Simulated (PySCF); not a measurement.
# C2H5NO (Acetaldoxime): levels of theory compared

Wanted: a comparison of 6 runs (HF/3-21G, B3LYP/6-31G*, PBE/def2-SVP, PBE0/def2-SVP, SVWN5/def2-SVP, SCS-MP2/def2-SVP) of C2H5NO (Acetaldoxime). Input form: a Python script.

The results are computed with PySCF 2.14.0.

2 further runs of the same task are left out: 2 set aside as unsound or not needed.

**1. The structure to begin with**

The species is C2H5NO (9 atoms), meant as a singlet with charge 0. As SMILES, `C/C=N/O`. Geometry: relaxed at PBE0-D4/def2-TZVP. This is one conformer, not always the lowest.

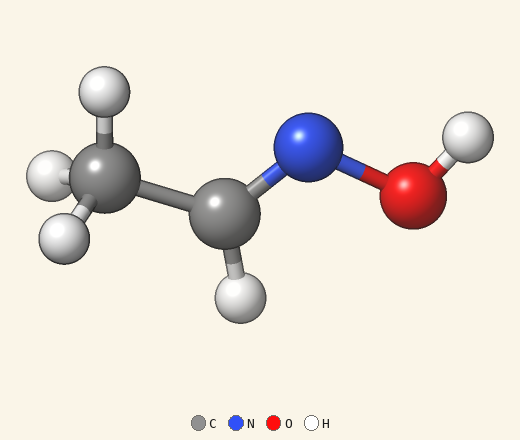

The structure, seen from a chosen angle (carbon grey, nitrogen blue, oxygen red, hydrogen white).

**2. A single-point energy at HF/3-21G (run 1)**

calc.py reads:

```python
from pyscf import gto

molecule = gto.Mole()
molecule.atom = [
    ('C', (-0.999280, 0.587920, 0.688160)),
    ('C', (-0.158930, -0.219510, -0.230580)),
    ('N', (1.101880, -0.122630, -0.187900)),
    ('O', (1.712900, -0.949740, -1.116540)),
    ('H', (-1.619700, -0.060530, 1.313900)),
    ('H', (-0.373670, 1.207730, 1.329990)),
    ('H', (-1.679180, 1.232480, 0.123170)),
    ('H', (-0.631750, -0.898110, -0.944170)),
    ('H', (2.647720, -0.777630, -0.976020)),
]
molecule.basis = '3-21g'
molecule.charge = 0
molecule.max_memory = 1860
molecule.verbose = 3
molecule.build()

myscf = molecule.RHF()
myscf.conv_tol = 1e-10
myscf.kernel()
if not myscf.converged:
    myscf = myscf.newton().run(myscf.mo_coeff, myscf.mo_occ)

etot = myscf.e_tot
print('Final energy', etot)
```

On the command line:

```
$ OMP_NUM_THREADS=1 python calc.py
```

The log of the run:

```text
converged SCF energy = -206.721168370386
Final energy -206.72116837038618
```

It took 1.1 s on 1 thread of Arm Neoverse V1, shared host; peak memory 0.12 GiB.

**3. A single-point energy at B3LYP/6-31G(d) (spherical functions) (run 2)**

job.py reads:

```python
# Acetaldoxime
from pyscf import gto, dft

mol = gto.M(
    atom=[
    ('C', (-0.999280, 0.587920, 0.688160)),
    ('C', (-0.158930, -0.219510, -0.230580)),
    ('N', (1.101880, -0.122630, -0.187900)),
    ('O', (1.712900, -0.949740, -1.116540)),
    ('H', (-1.619700, -0.060530, 1.313900)),
    ('H', (-0.373670, 1.207730, 1.329990)),
    ('H', (-1.679180, 1.232480, 0.123170)),
    ('H', (-0.631750, -0.898110, -0.944170)),
    ('H', (2.647720, -0.777630, -0.976020)),
],
    basis='6-31g*',
    verbose=3,
    max_memory=1860,
)

mf = dft.RKS(mol, xc='b3lyp')
mf.conv_tol = 1e-10
mf.grids.level = 5
mf.kernel()
if not mf.converged:
    mf = mf.newton().run(mf.mo_coeff, mf.mo_occ)

etot = mf.e_tot
print('E = %.10f Eh' % etot)
```

On the command line:

```
$ OMP_NUM_THREADS=1 python job.py
```

The log of the run:

```text
converged SCF energy = -209.126040096595
E = -209.1260400966 Eh
```

It took 22 s on 1 thread of Arm Neoverse V1, shared host; peak memory 0.34 GiB.

Runs 3 to 5 aren't shown in full; the table further down has their settings and results.

**4. The energy at SCS-MP2/def2-SVP (run 6)**

calc.py reads:

```python
# Acetaldoxime
from pyscf import gto, scf, mp

mol = gto.M(
    atom=[
    ('C', (-0.999280, 0.587920, 0.688160)),
    ('C', (-0.158930, -0.219510, -0.230580)),
    ('N', (1.101880, -0.122630, -0.187900)),
    ('O', (1.712900, -0.949740, -1.116540)),
    ('H', (-1.619700, -0.060530, 1.313900)),
    ('H', (-0.373670, 1.207730, 1.329990)),
    ('H', (-1.679180, 1.232480, 0.123170)),
    ('H', (-0.631750, -0.898110, -0.944170)),
    ('H', (2.647720, -0.777630, -0.976020)),
],
    verbose=3,
    max_memory=1860,
    basis='def2-svp',
    spin=0,
)

mf = scf.RHF(mol)
mf.conv_tol = 1e-10
mf.kernel()
if not mf.converged:
    mf = mf.newton().run(mf.mo_coeff, mf.mo_occ)

pt = mp.MP2(mf, frozen=4).run()
energy = mf.e_tot + 1.2 * pt.e_corr_os + pt.e_corr_ss / 3
print('E = %.10f Eh' % energy)
```

On the command line:

```
$ OMP_NUM_THREADS=1 python calc.py
```

The log of the run:

```text
converged SCF energy = -207.728719117706
E(RMP2) = -208.356516871988  E_corr = -0.627797754282289
E(SCS-RMP2) = -208.347749435039  E_corr = -0.619030317333682
E = -208.3477494350 Eh
```

It took 2.2 s on 1 thread of Arm Neoverse V1, shared host; peak memory 0.18 GiB.

**5. The series**

```csv
run,level,integration grid,frozen core orbitals,energy (Eh),dipole moment (D) of the reference,HOMO energy (eV),LUMO energy (eV),wall time
1,HF/3-21G,–,–,-206.721168,0.79,-10.28,4.98,1.1 s
2,B3LYP/6-31G* (spherical functions),5,–,-209.126040,0.49,-6.73,0.42,22 s
3,PBE/def2-SVP,5,–,-208.730701,0.29,-5.72,-0.62,31 s
4,PBE0/def2-SVP,5,–,-208.738925,0.50,-7.18,0.42,27 s
5,SVWN5/def2-SVP,5,–,-207.261318,0.30,-5.86,-0.82,26 s
6,SCS-MP2/def2-SVP,–,4,-208.347749,0.93,-10.50,4.66,2.2 s
```

**6. What came out**

| quantity | value |
| --- | --- |
| run 6: total energy | -208.34775 Eh |
| run 6: dipole moment (Hartree–Fock density) | 0.93 D |
| run 6: HOMO energy (Hartree–Fock orbitals) | -10.50 eV |
| run 6: LUMO energy (Hartree–Fock orbitals) | 4.66 eV |
| run 6: HOMO–LUMO gap (Hartree–Fock orbitals) | 15.16 eV |
| run 6: correlation energy (4 core orbitals frozen) | -619.0 mEh |

**Reading.** Over runs 1, 2, 3, 4, 5 the dipole moment (its size) runs from 0.29 D (PBE/def2-SVP) to 0.79 D (HF/3-21G). The two ends differ in method and basis. Over runs 1, 2, 3, 4, 5 the HOMO–LUMO gap runs from 5.05 eV (SVWN5/def2-SVP) to 15.25 eV (HF/3-21G). Totals of different functionals can't be ranked against each other. All runs together took 1.8 min, the longest 31 s.
